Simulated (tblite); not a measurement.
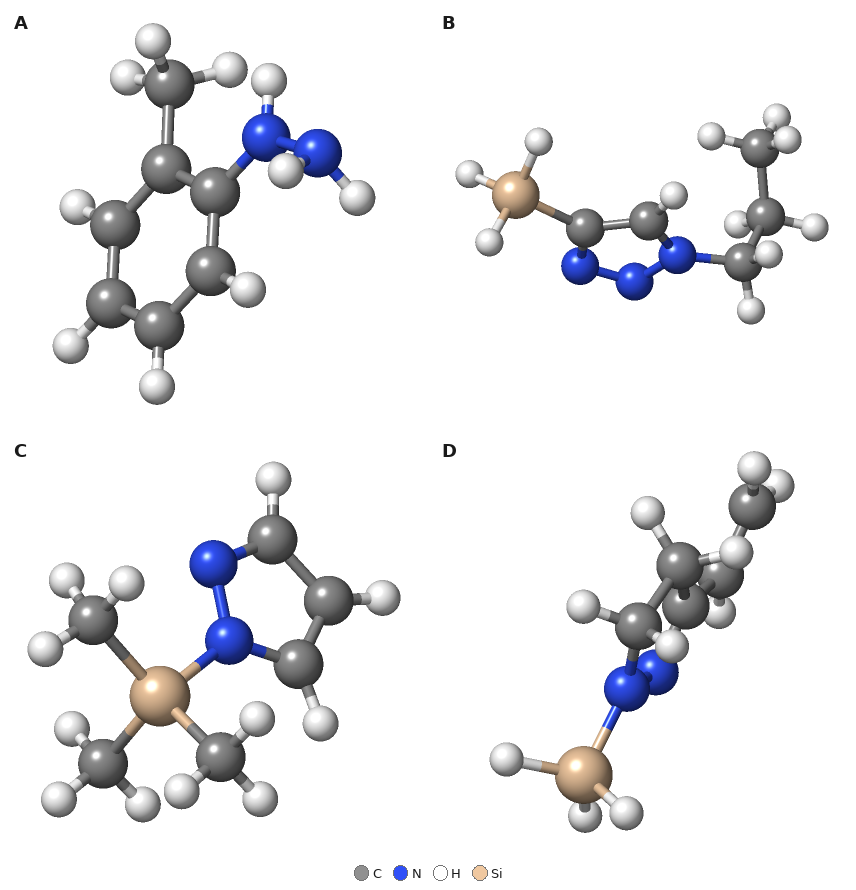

Source: calculation with tblite.

```xyz
18
charge 0, multiplicity 1
C     3.2501    0.4692   -0.3667
C     2.0671    0.9808   -0.7040
C     0.8041    0.3577   -0.4381
N    -0.3107    0.8942   -0.7831
N    -1.3523    0.1323   -0.4269
Si   -2.9859    0.5819   -0.7758
C    -0.9148   -1.0940    0.2482
C     0.6124   -0.9764    0.2663
H     3.3419   -0.4751    0.1429
H     4.1686    0.9824   -0.5917
H     2.0011    1.9308   -1.2159
H    -3.7291    0.6130    0.4909
H    -2.8814    1.8800   -1.4187
H    -3.5846   -0.4488   -1.6349
H    -1.3514   -1.1326    1.2498
H    -1.2675   -1.9631   -0.3134
H     1.0206   -0.9450    1.2772
H     1.1031   -1.7811   -0.2825
```

Question: Which picture belongs to the input above?

Answer: D. The file holds C5H10N2Si, `C=CC1=NN([SiH3])CC1`.
